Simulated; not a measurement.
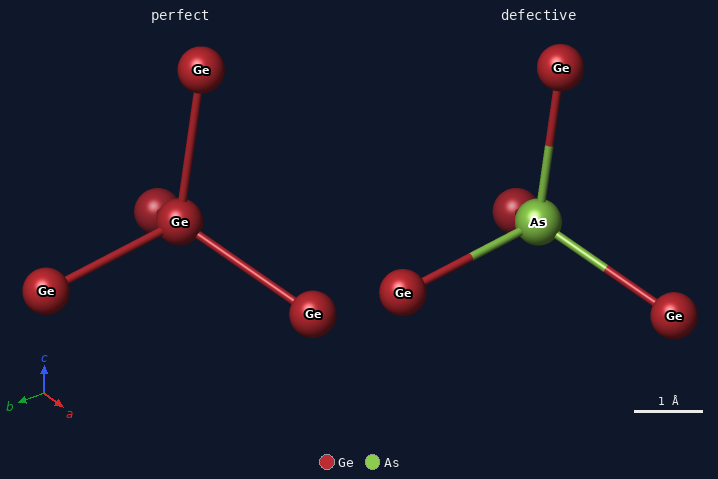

Left: perfect Ge. Right: the same region with one point defect, after relaxing the atoms in a supercell of 64 sites. Style: ball-and-stick. Shown: the atoms within 3.3 Å of one point, from a free direction.

These are results of DFT, PBEsol, PAW, plane waves, not measurements. Set-up: plane-wave cutoff 420 eV; k-point mesh 1 × 1 × 1; mesh shifted by (0.25, 0.25, 0.25); no spin polarisation. Fermi-Dirac smearing of 0.01 eV. A uniform background neutralises the charged cell. The axes drawn are those of the host's conventional cell.

Which defect is it?

A germanium atom is replaced by arsenic.

The charge state of the cell is +1.

How does the lattice respond?

In the host the Ge atom has 4 Ge at 2.46 Å; the As atom ends with 4 Ge at 2.50 to 2.51 Å. Of the host's atoms, a germanium atom moves furthest from its site, by 0.05 Å.

Limits of the set-up: the cell is charged, on a uniform background, and energies carry no finite-size correction.

Time and hardware: the run behind this (64 atoms in its input, 3 SCF iterations) needed 6.4 s (wall time) on one NVIDIA GB300 GPU, with 8 threads of Arm Neoverse V2. The machine was shared with other jobs. The program was a development build.
